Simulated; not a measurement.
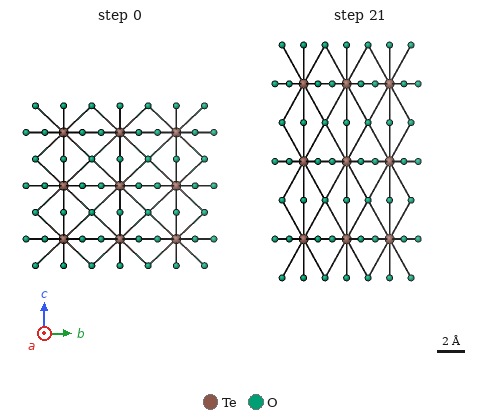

The structure of solid TeO$_{5}$ (a generated structure, set up in P6/mmm) (coarse preliminary run) before (left) and after (right) a relaxation, at one scale.

The picture is a ball-and-stick view of the cell of the calculation, repeated 1 × 2 × 2 with one cell outlined, seen along the a axis.

Theory: DFT PBE, scalar-relativistic, plane waves, PAW. Set-up: plane-wave cutoff 420 eV; k-point mesh 6 × 6 × 4; occupations gaussian; smearing width 0.1 eV; no spin polarisation; cell and atoms relaxed; force threshold 0.04 eV/Å; at most 70 steps.

Question: Summarise the run.

Answer: After 17 accepted moves (21 points after the start) the energy has fallen by 6.541 eV per cell of the calculation. All forces vanish by symmetry, so only the cell relaxes. The pressure goes from −21.82 to 0.12 GPa. At 4 points the geometry stayed and the basis and grid were re-selected for the new cell (energy shift of 0.429 eV per cell of the calculation at most each time). No atom moves by more than 0.005 Å relative to the cell. The drawn cell changes as follows: a = b 4.972 → 3.792 Å (−23.7 %), c 4.073 → 5.930 Å (+45.6 %); the volume changes by −15.3 %. Among the contacts that change: O–Te 2.871 → 2.190 Å, O–Te 3.214 → 3.519 Å. The space group stays P6/mmm (No. 191). Cost: 2.1 min on 1 thread of Intel(R) Xeon(R) Processor @ 2.50GHz (Skylake/Cascade Lake) (shared host), peak memory 0.4 GiB.

Limits of the set-up: the k-point mesh is coarse for a cell with partly filled bands.
